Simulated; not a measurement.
# Ba on Pb(111): change of the work function

Aim: the work function of Pb(111) at several coverages of Ba (fcc site), and the dipole that each adsorbate carries.

Program: an electronic-structure code. Level of theory: plane-wave DFT, PBE, built-in PAW, in the first sound run; inputs show where later runs differ. Results are calculated unless marked as measured.

## 1. Starting point

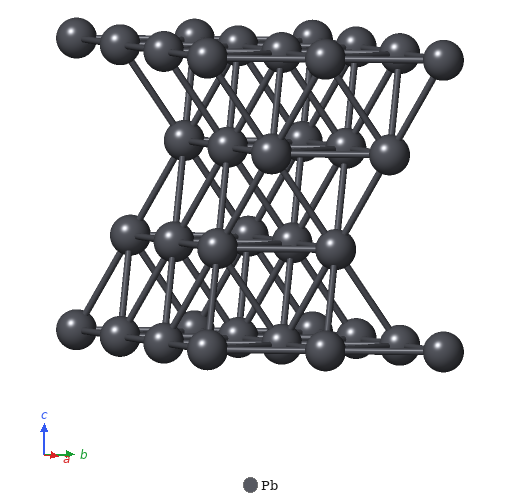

The starting structure, seen from the side, with the c axis up (lead dark grey). 3×2×1 cells are drawn. Some periodic images of atoms are drawn too.

The cell holds 4 atoms: 4 Pb. Its edges and angles: a = 3.500 Å, b = 3.500 Å, c = 26.574 Å, α = 90.0°, β = 90.0°, γ = 60.0°. Vacuum lies along c.

## 2. The clean slab

The bare slab comes first, as the zero from which every change is counted. The two lowest layers are held at bulk places and the upper ones relax. The dipole correction removes the false field that a one-sided slab makes across the periodic vacuum, so each face gets a flat vacuum level of its own.

The input, input.yaml:

```yaml
crystal:
  lattice:
    - [3.5001785669, 0.0, 0.0]
    - [1.7500892834, 3.0312435567, 0.0]
    - [0.0, 0.0, 26.5736514975]
  atoms:
    - { symbol: Pb, position: [0.0, 0.0, 0.3386813438] }
    - { symbol: Pb, position: [0.3333333333, 0.3333333333, 0.4462271146] }
    - { symbol: Pb, position: [0.6666666667, 0.6666666667, 0.5537728854] }
    - { symbol: Pb, position: [0.0, 0.0, 0.6613186562] }
kpoints:
  mp_grid: { grid: [10, 10, 1] }
hamiltonian:
  xc: pbe
scf:
  occupations: { method: fermi_dirac, width: 0.1 }
  convergence: { dr2_threshold: 1.0e-08 }
efield:
  axis: 3
  dipole_correction: true
  ramp_position: 0.97
  ramp_width: 0.06
relax:
  f_tol: 0.02
  max_steps: 60
  constraints: [{ sites: [0, 1] }]
output:
  write_potential: true
  write_density: true
  volumetric_format: npy
```

Run with:

```sh
$ dft run input.yaml --threads 4 --pin off --max-ram 12288MiB --backend cpu --events-out ev --progress --plain --runs-dir out
```

Numbers of over 12 decimals in the logs are rounded to 6 here.

Output:

```text
Engine: dft, x86_64-unknown-linux-gnu
Pseudopotentials: kind: paw
Pseudopotential: Pb, paw, valence charge 14, recommended cutoff 420 eV (normal), Pb.paw
Functional definition: PBE
  parameter kappa = 0.804
  parameter beta = 0.066725
  exchange = pbe_x(kappa = kappa, mu = beta*pi^2/3)
  correlation = pbe_c(beta = beta)
Crystal: 4 atoms, lattice volume = 281.944 Å³
Basis set: ecut = 420 eV, 5471 PW (Γ), exchange–correlation on 48×48×360 points (8 copies of the dense FFT grid, shifted against one another)
Bands: 34, of which v1, the nominal top of the filled ones, is band 28 counted from 1 (27 counted from 0)
Symmetry: 6 space group operations
k-points: 14 of 100 (time reversal used)
Non-local potential: Pb, projectors of the file, l = 0: 2, l = 1: 2, l = 2: 2, l = 3: 2
PAW form: soft (Blöchl's): semilocal exchange-correlation on the pseudo side does not see the compensation charge
PAW one-centre angular grid: Pb, 590 points (default); XC on 64 Gauss nodes
Initial density: superposition of atomic densities (neutral atoms: chi_scale 0, normalization atom), corrected by the library's trained network
Initial wavefunctions: pseudopotential atomic-orbital guess
Functional: x = pbe(κ = 0.804, μ = 0.219515), c = pbe(β = 0.066725)
SCF iter   1: F=—  HF=-47625.331061 eV  |F-HF|=—  |Δ(HF+E_count)|=         —  Δρ=8.70e-4  dr2=1.64e-2  ethr=1.77e-3  p=0.000 e·Å  D=1.29e-13 V/Å  ΔV_dip=-0.00 eV  dr2_dipole=1.42e-8  V_vac-E_F(+/−)=3.69/3.69 eV  ⟨swp⟩=8.6  Hψ=2271  notcnv=0
efield: sawtooth ramp at fractional position 0.9700 (set: `efield.ramp_position`, or a place that a band, a saddle search or an elastic batch's reference lends), width 0.0600; the density the first Hamiltonian is built on has a dipole p = 0.000 e·Å; the dipole correction subtracts the counter field D = 1.29e-13 V/Å, which shifts the + side's vacuum level by -0.00 eV against the − side's; the planar-averaged density in the ramp window peaks in size at 1.4e-5 e/Å³
preconditioner: auto → LDOS  [metal: Δε(μ)=0.119 eV  Ē_g=15.837 eV  σ=0.100 eV  W_gap=0.29  n_scr=22 (ndim 8)  ℏωp=16.5 eV  f_vac=0.523  D(μ)=2.04/eV (n_scr^D=8)  β→1.0]
SCF iter   2: F=—  HF=-47625.332289 eV  |F-HF|=—  |Δ(HF+E_count)|=   1.23e-3  Δρ=6.22e-4  dr2=3.26e-3  ethr=2.93e-5  p=0.000 e·Å  D=2.41e-5 V/Å  ΔV_dip=-0.00 eV  dr2_dipole=1.57e-8  V_vac-E_F(+/−)=3.71/3.71 eV  ⟨swp⟩=2.4  Hψ=1031  notcnv=0  defer=2
SCF iter   3: F=—  HF=-47625.331966 eV  |F-HF|=—  |Δ(HF+E_count)|=   3.22e-4  Δρ=3.15e-4  dr2=1.03e-3  ethr=5.82e-6  p=0.000 e·Å  D=4.07e-6 V/Å  ΔV_dip=-0.00 eV  dr2_dipole=1.70e-10  V_vac-E_F(+/−)=3.73/3.73 eV  ⟨swp⟩=2.0  Hψ=881  notcnv=0  defer=2
SCF iter   4: F=—  HF=-47625.331838 eV  |F-HF|=—  |Δ(HF+E_count)|=   1.28e-4  Δρ=9.47e-5  dr2=9.45e-5  ethr=1.84e-6  p=-0.000 e·Å  D=-1.26e-6 V/Å  ΔV_dip=0.00 eV  dr2_dipole=4.18e-11  V_vac-E_F(+/−)=3.73/3.73 eV  ⟨swp⟩=2.5  Hψ=868  notcnv=0  defer=2
SCF iter   5: F=—  HF=-47625.331819 eV  |F-HF|=—  |Δ(HF+E_count)|=   1.90e-5  Δρ=2.05e-5  dr2=3.50e-6  ethr=1.69e-7  p=-0.000 e·Å  D=-6.43e-7 V/Å  ΔV_dip=0.00 eV  dr2_dipole=9.58e-12  V_vac-E_F(+/−)=3.73/3.73 eV  ⟨swp⟩=2.6  Hψ=882  notcnv=0  defer=2
SCF iter   6: F=—  HF=-47625.331849 eV  |F-HF|=—  |Δ(HF+E_count)|=   2.97e-5  Δρ=3.00e-6  dr2=6.07e-8  ethr=6.25e-9  p=-0.000 e·Å  D=-2.74e-7 V/Å  ΔV_dip=0.00 eV  dr2_dipole=5.38e-13  V_vac-E_F(+/−)=3.73/3.73 eV  ⟨swp⟩=2.5  Hψ=900  notcnv=0  defer=2
SCF iter   7: F=-47625.331849 eV  HF=-47625.331849 eV  |F-HF|=3.30e-9  |Δ(HF+E_count)|=   1.62e-8  Δρ=1.16e-6  dr2=8.95e-9  ethr=1.79e-11  p=-0.000 e·Å  D=-2.14e-8 V/Å  ΔV_dip=0.00 eV  dr2_dipole=4.73e-13  V_vac-E_F(+/−)=3.73/3.73 eV  ⟨swp⟩=9.6  Hψ=3433  notcnv=0
SCF 1 converged in 7 iterations: F = -47625.331849 eV  dr2 = 8.95e-9
  greatest PAW one-centre occupation: 0.978 electrons in one spin orbital (limit 2), on the Pb atom at site 3 (counted from 0), in its partial waves of l = 2
relax step   1: F+E_penalty+E_count = -47625.33184911 eV  Δ(F+E_penalty+E_count) = +0.000e0 eV  max|allowed force component| = 2.121e-1 eV/Å  Δτ_max = 0.0000 Å  (7 SCF iters, accepted)
Initial density: handed on by an earlier stage of this run
Initial wavefunctions: those handed on with the density
iter 1 solved again at ethr=2.50e-5 eV; its pass at ethr=3.10e-3 eV (dr2=1.40e-2 eV) is discarded
SCF iter   1: F=—  HF=-47625.345136 eV  |F-HF|=—  |Δ(HF+E_count)|=         —  Δρ=1.02e-3  dr2=1.46e-2  ethr=2.50e-5  p=-0.000 e·Å  D=-2.14e-8 V/Å  ΔV_dip=0.00 eV  dr2_dipole=3.12e-3  V_vac-E_F(+/−)=3.74/3.74 eV  ⟨swp⟩=2.0  Hψ=1967  notcnv=0  defer=2
efield: sawtooth ramp at fractional position 0.9700 (set: `efield.ramp_position`, or a place that a band, a saddle search or an elastic batch's reference lends), width 0.0600; the density the first Hamiltonian is built on has a dipole p = -0.000 e·Å; the dipole correction subtracts the counter field D = -2.14e-8 V/Å, which shifts the + side's vacuum level by +0.00 eV against the − side's; the planar-averaged density in the ramp window peaks in size at 1.5e-7 e/Å³
preconditioner: auto → LDOS  [metal: Δε(μ)=0.103 eV  Ē_g=15.822 eV  σ=0.100 eV  W_gap=0.25  n_scr=22 (ndim 8)  ℏωp=16.5 eV  f_vac=0.520  D(μ)=2.01/eV (n_scr^D=8)  β→1.0]
SCF iter   2: F=—  HF=-47625.344262 eV  |F-HF|=—  |Δ(HF+E_count)|=   8.74e-4  Δρ=3.24e-4  dr2=6.60e-4  ethr=2.50e-5  p=-0.002 e·Å  D=-1.22e-3 V/Å  ΔV_dip=0.03 eV  dr2_dipole=3.41e-6  V_vac-E_F(+/−)=3.78/3.75 eV  ⟨swp⟩=1.7  Hψ=500  notcnv=0  defer=2
SCF iter   3: F=—  HF=-47625.344231 eV  |F-HF|=—  |Δ(HF+E_count)|=   3.08e-5  Δρ=2.00e-4  dr2=2.55e-4  ethr=1.18e-6  p=-0.000 e·Å  D=-1.01e-4 V/Å  ΔV_dip=0.00 eV  dr2_dipole=1.45e-7  V_vac-E_F(+/−)=3.74/3.74 eV  ⟨swp⟩=2.0  Hψ=884  notcnv=0  defer=2
SCF iter   4: F=—  HF=-47625.344185 eV  |F-HF|=—  |Δ(HF+E_count)|=   4.66e-5  Δρ=4.18e-5  dr2=9.73e-6  ethr=4.55e-7  p=-0.000 e·Å  D=-1.35e-4 V/Å  ΔV_dip=0.00 eV  dr2_dipole=3.46e-7  V_vac-E_F(+/−)=3.74/3.74 eV  ⟨swp⟩=2.9  Hψ=865  notcnv=0  defer=2
SCF iter   5: F=—  HF=-47625.344205 eV  |F-HF|=—  |Δ(HF+E_count)|=   2.07e-5  Δρ=1.18e-5  dr2=1.44e-6  ethr=1.74e-8  p=-0.000 e·Å  D=-1.40e-4 V/Å  ΔV_dip=0.00 eV  dr2_dipole=3.16e-7  V_vac-E_F(+/−)=3.74/3.74 eV  ⟨swp⟩=2.4  Hψ=876  notcnv=0  defer=2
SCF iter   6: F=—  HF=-47625.344206 eV  |F-HF|=—  |Δ(HF+E_count)|=   4.79e-8  Δρ=2.47e-6  dr2=2.52e-8  ethr=2.57e-9  p=-0.000 e·Å  D=-1.50e-4 V/Å  ΔV_dip=0.00 eV  dr2_dipole=4.82e-9  V_vac-E_F(+/−)=3.74/3.74 eV  ⟨swp⟩=2.8  Hψ=881  notcnv=0  defer=2
SCF iter   7: F=-47625.344206 eV  HF=-47625.344206 eV  |F-HF|=1.25e-9  |Δ(HF+E_count)|=   2.26e-8  Δρ=7.52e-7  dr2=1.85e-9  ethr=1.79e-11  p=-0.000 e·Å  D=-1.47e-4 V/Å  ΔV_dip=0.00 eV  dr2_dipole=4.18e-11  V_vac-E_F(+/−)=3.74/3.74 eV  ⟨swp⟩=9.2  Hψ=3219  notcnv=0
SCF 2 converged in 7 iterations: F = -47625.344206 eV  dr2 = 1.85e-9
  greatest PAW one-centre occupation: 0.978 electrons in one spin orbital (limit 2), on the Pb atom at site 0 (counted from 0), in its partial waves of l = 2
relax step   2: F+E_penalty+E_count = -47625.34420552 eV  Δ(F+E_penalty+E_count) = -1.236e-2 eV  max|allowed force component| = 4.831e-2 eV/Å  Δτ_max = 0.1179 Å  (7 SCF iters, accepted)
SCF iter   1: F=—  HF=-47625.344911 eV  |F-HF|=—  |Δ(HF+E_count)|=         —  Δρ=2.70e-4  dr2=1.17e-3  ethr=1.70e-5  p=-0.000 e·Å  D=-1.47e-4 V/Å  ΔV_dip=0.00 eV  dr2_dipole=2.49e-4  V_vac-E_F(+/−)=3.75/3.74 eV  ⟨swp⟩=4.1  Hψ=1311  notcnv=0  defer=6
efield: sawtooth ramp at fractional position 0.9700 (set: `efield.ramp_position`, or a place that a band, a saddle search or an elastic batch's reference lends), width 0.0600; the density the first Hamiltonian is built on has a dipole p = -0.000 e·Å; the dipole correction subtracts the counter field D = -1.47e-4 V/Å, which shifts the + side's vacuum level by +0.00 eV against the − side's; the planar-averaged density in the ramp window peaks in size at 2.6e-7 e/Å³
preconditioner: auto → LDOS  [metal: Δε(μ)=0.098 eV  Ē_g=15.823 eV  σ=0.100 eV  W_gap=0.23  n_scr=22 (ndim 8)  ℏωp=16.5 eV  f_vac=0.520  D(μ)=2.02/eV (n_scr^D=8)  β→1.0]
SCF iter   2: F=—  HF=-47625.344828 eV  |F-HF|=—  |Δ(HF+E_count)|=   8.28e-5  Δρ=8.11e-5  dr2=6.01e-5  ethr=2.09e-6  p=-0.001 e·Å  D=-4.39e-4 V/Å  ΔV_dip=0.01 eV  dr2_dipole=4.56e-6  V_vac-E_F(+/−)=3.76/3.75 eV  ⟨swp⟩=1.1  Hψ=589  notcnv=0  defer=6
SCF iter   3: F=—  HF=-47625.344819 eV  |F-HF|=—  |Δ(HF+E_count)|=   8.88e-6  Δρ=5.07e-5  dr2=1.84e-5  ethr=1.07e-7  p=-0.000 e·Å  D=-2.84e-4 V/Å  ΔV_dip=0.01 eV  dr2_dipole=5.72e-7  V_vac-E_F(+/−)=3.75/3.74 eV  ⟨swp⟩=2.1  Hψ=867  notcnv=0  defer=6
SCF iter   4: F=—  HF=-47625.344814 eV  |F-HF|=—  |Δ(HF+E_count)|=   4.78e-6  Δρ=9.04e-6  dr2=4.56e-7  ethr=3.29e-8  p=-0.000 e·Å  D=-2.68e-4 V/Å  ΔV_dip=0.01 eV  dr2_dipole=4.75e-9  V_vac-E_F(+/−)=3.75/3.74 eV  ⟨swp⟩=2.9  Hψ=901  notcnv=0  defer=6
SCF iter   5: F=—  HF=-47625.344845 eV  |F-HF|=—  |Δ(HF+E_count)|=   3.10e-5  Δρ=2.92e-6  dr2=1.04e-7  ethr=8.15e-10  p=-0.000 e·Å  D=-2.61e-4 V/Å  ΔV_dip=0.01 eV  dr2_dipole=2.93e-9  V_vac-E_F(+/−)=3.75/3.74 eV  ⟨swp⟩=2.4  Hψ=868  notcnv=0  defer=6
SCF iter   6: F=-47625.344845 eV  HF=-47625.344845 eV  |F-HF|=4.89e-9  |Δ(HF+E_count)|=   1.06e-8  Δρ=7.92e-7  dr2=5.74e-9  ethr=1.79e-11  p=-0.000 e·Å  D=-2.62e-4 V/Å  ΔV_dip=0.01 eV  dr2_dipole=2.50e-9  V_vac-E_F(+/−)=3.75/3.74 eV  ⟨swp⟩=7.4  Hψ=3440  notcnv=0
SCF 3 converged in 6 iterations: F = -47625.344845 eV  dr2 = 5.74e-9
relax step   3: F+E_penalty+E_count = -47625.34484536 eV  Δ(F+E_penalty+E_count) = -6.398e-4 eV  max|allowed force component| = 2.338e-3 eV/Å  Δτ_max = 0.0337 Å  (6 SCF iters, accepted)
NSCF: frozen V_eff on 14 k-points
the band table was solved once a step of the walk had ended and its energy, with any forces and stress, was formed, with the checks that follow a solve (2392 applications of the Hamiltonian). They found nothing against the state; the energy, forces and stress were not computed again (output.eigenvalues in the input reference)
SCF converged after 6 iterations
Free energy (F): -47625.344845 eV
Harris-Foulkes:  -47625.344845 eV  (|F-HF|=4.89e-9)
Internal energy: -47625.277923 eV  (E = F + TS)
E sigma→0 (E₀):  -47625.311384 eV
Entropy (-TS):   -0.066922 eV (-16.731 meV/atom)
Fermi energy:    2.587128 eV
Dipole field:    D = -0.000205 V/Å  (p = -0.000320 e·Å, saw-weighted, corrected)
Work function:   Φ+ = 3.7480 eV   Φ− = 3.7425 eV
Levels:          The Fermi level and band energies are counted from a zero that moves with the ramp; work functions are not
--- Per-component energies (eV) ---
  E_band       = -612.771679
  E_kinetic    = 1153.761526
  E_local      = -42978.287110  (includes V_loc(G=0)·N_el)
  E_nonlocal   = 1398.045627
  E_hartree    = 20840.285055
  E_xc         = -881.871544
  E_vxc        = -528.228469  (∫ρ·V_xc dr)
  E_paw        = -41622.020396  (= ΣΔE_a)
  E_vpaw       = -1338.634687  (= ΣTr[D̂ρ^β])
  E_aug_tail   = 0.000190  (compensation charges beyond the density's cutoff)
  E_efield     = 0.000000  (sawtooth field / dipole correction)
  E_vefield    = 0.000748  (∫n·V_field dr)
  E_ewald      = 14464.808730
  E_smearing   = -0.066922  (= −TS)
  E_closure    = -0.000000  (closes the sum)
  Σ components = -47625.344845   (vs F -47625.344845, Δ=0.00e0)
--- Forces (eV/Å), atoms counted from 1 ---
  atom   1  Pb     0.00000000     0.00000000     0.05936290
  atom   2  Pb    -0.00000000    -0.00000000    -0.05972106
  atom   3  Pb     0.00000000     0.00000000    -0.00197809
  atom   4  Pb    -0.00000000    -0.00000000     0.00233787
  max |Σ_I F_I| component: 1.61e-6 eV/Å
--- Band table (eV; the first three rows and the last of 14) ---
  k-point 0: bands = [... 24 lower, -0.8127, 0.9855, 3.4973, 5.4484, 6.0932, 6.9429, 7.0331, 8.4707, ... 2 higher]
  k-point 1: bands = [... 24 lower, -0.6240, 1.1464, 3.6061, 5.5626, 6.2350, 6.7214, 6.9377, 7.1555, ... 2 higher]
  k-point 2: bands = [... 24 lower, -0.0786, 1.5782, 3.5012, 4.2729, 4.6354, 5.4527, 5.9466, 6.4260, ... 2 higher]
  k-point 13: bands = [... 24 lower, 0.2061, 0.2748, 0.7641, 1.1084, 1.1951, 1.8852, 2.5053, 2.8581, ... 2 higher]
--- Relaxed structure (3 steps of the walk, 3 accepted, 0 SCFs on fresh bases) ---
  F+E_penalty+E_count = -47625.34484536 eV   max|allowed force component| = 2.338e-3 eV/Å
  atoms:
    - { symbol: Pb, position: [0.0, 0.0, 0.3386813438] }
    - { symbol: Pb, position: [0.333333, 0.333333, 0.4462271146] }
    - { symbol: Pb, position: [0.666667, 0.666667, 0.559476] }
    - { symbol: Pb, position: [0, 0, 0.665402] }
```

Wall time 13 s (4 threads of Intel Xeon Platinum 8124M at 3.00GHz (Skylake/Cascade Lake), shared host); peak memory 0.66 GiB; 39 s of CPU time.

Step by step:

| step | energy less that of the first step (eV) | largest force component (eV/Å) |
| --- | --- | --- |
| 1 | 0.0000 | 0.2121 |
| 2 | -0.0124 | 0.0483 |
| 3 | -0.0130 | 0.0023 |

Forces are held to the 6 operations that the run works with; a distortion that breaks them can't arise in this run.

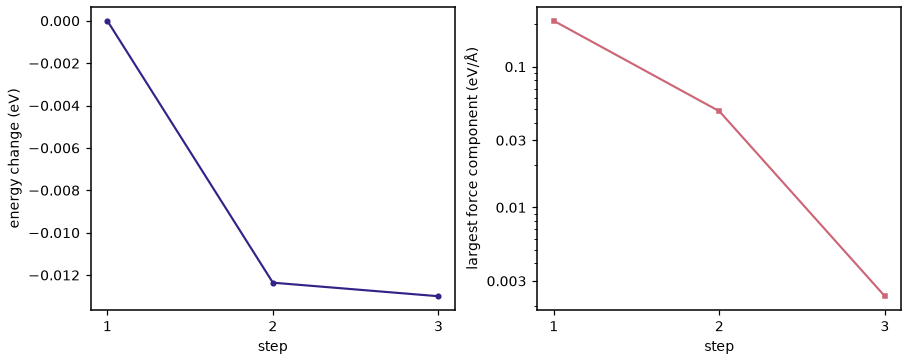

Energy and largest force along the relaxation.

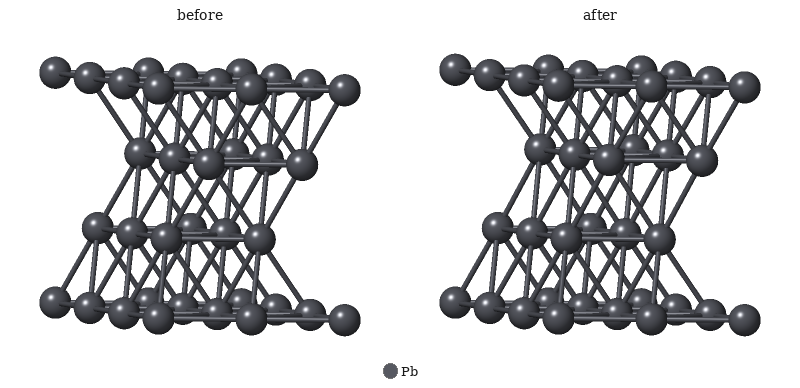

Before and after, at one scale.

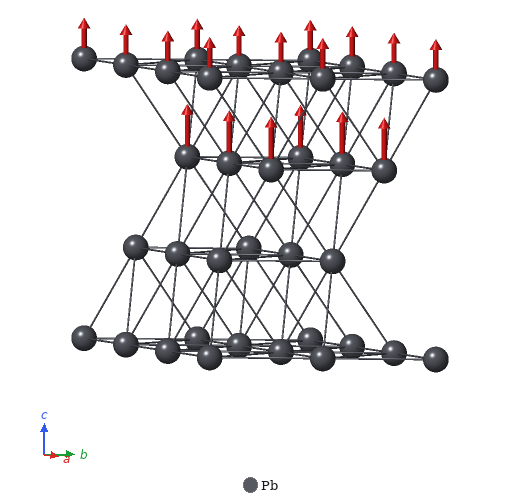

Displacements in the relaxation, exaggerated; the longest in the cell stands for 0.15 Å. 3×2×1 cells are drawn. Some periodic images of atoms are drawn too.

The atoms that moved most (Å):

| atom | dx | dy | dz | length |
| --- | --- | --- | --- | --- |
| Pb3 | 0.000 | 0.000 | 0.152 | 0.152 |
| Pb4 | 0.000 | 0.000 | 0.109 | 0.109 |

Numbers from this step:

```
energy at zero smearing   : -47625.3114 eV
work function, upper face : 3.748 eV
dipole along the normal   : -3.20e-4 e·Å
```

Running mean over 2.858 Å of the planar mean; the ramp of the sawtooth is left out. Table of electron's electrostatic potential energy less the Fermi level by z:

| z (Å) | electron's electrostatic potential energy less the Fermi level (eV) |
| --- | --- |
| 4 | 3.74 |
| 6 | 3.59 |
| 8 | -3.19 |
| 10 | -5.47 |
| 12 | -5.42 |
| 14 | -4.95 |
| 16 | -5.71 |
| 18 | -5.16 |
| 20 | 2.93 |
| 22 | 3.74 |

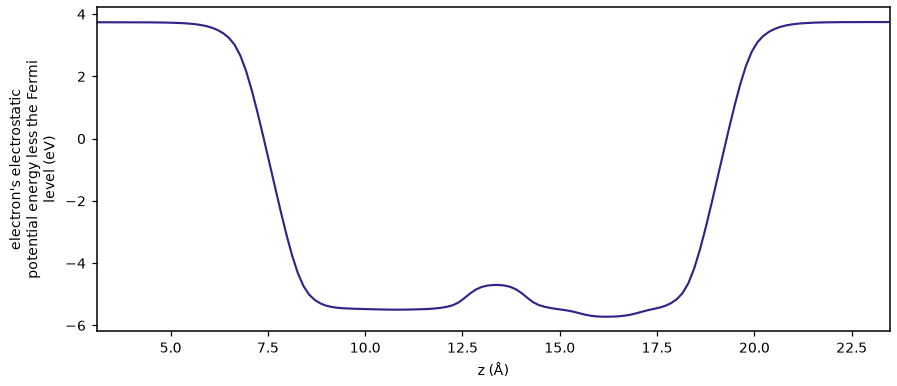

Electron's electrostatic potential energy less the Fermi level against z.

The relaxation took 3 steps and lowered the energy by 0.013 eV; the largest force on the free atoms ends at 0.0023 eV/Å.

The work function of the upper face is 3.75 eV.

(Part 1 of 6 ends here.)

[Logs are printed without paths, hosts, clocks, repeated set-up lines and the standing remarks that a program may print on its own settings, such as how far it seeks lower states.]

[Hosts, paths, dates, database ids (printed as entryN), source tags and the programs' standing remarks are cut or masked in the printed files.]

[Maps of the electrostatic potential energy from the program leave out the sawtooth potential of an applied field or a dipole correction, so their vacuum need not be flat; planar profiles and work functions include it.]
